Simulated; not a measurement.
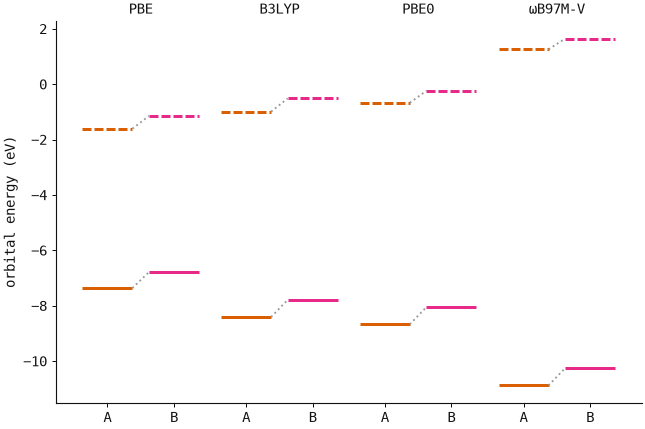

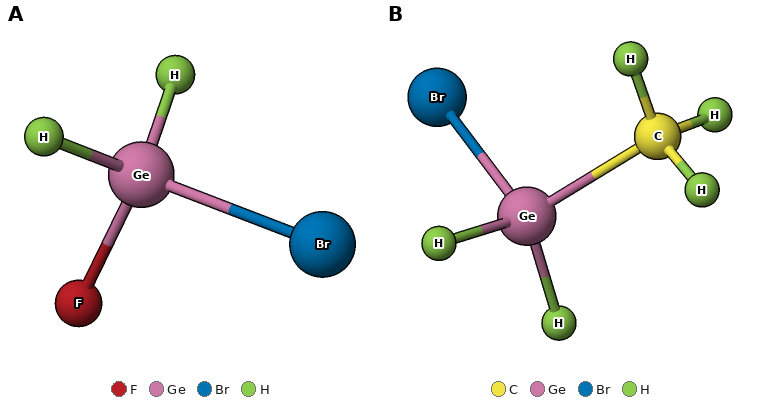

One change: A, GeH₂BrF (SMILES [F][GeH2][Br]), becomes B, CH₅BrGe (SMILES [CH3][GeH2][Br]). F on Ge is replaced by CH₃. HOMO (solid) and LUMO (dashed) computed in def2-TZVPP at PBE0-D4/def2-TZVP geometries, both minima by their frequencies, gas phase. Empty levels above zero depend strongly on the basis.

**What does the change do to HOMO and LUMO?**

PBE: the HOMO rises by 0.58 eV, the LUMO rises by 0.46 eV, and the separation goes from 5.75 to 5.64 eV. B3LYP: the HOMO rises by 0.62 eV, the LUMO rises by 0.48 eV, and the separation goes from 7.42 to 7.28 eV. PBE0: the HOMO rises by 0.62 eV, the LUMO rises by 0.43 eV, and the separation goes from 8.00 to 7.81 eV. ωB97M-V: the HOMO rises by 0.62 eV, the LUMO rises by 0.39 eV, and the separation goes from 12.14 to 11.90 eV.

**Do the functionals agree on the effect?**

They agree on the direction for both levels; the HOMO shift lies between 0.58 and 0.62 eV and the LUMO shift between 0.39 and 0.48 eV, while the separations themselves differ by up to 6.4 eV between functionals.
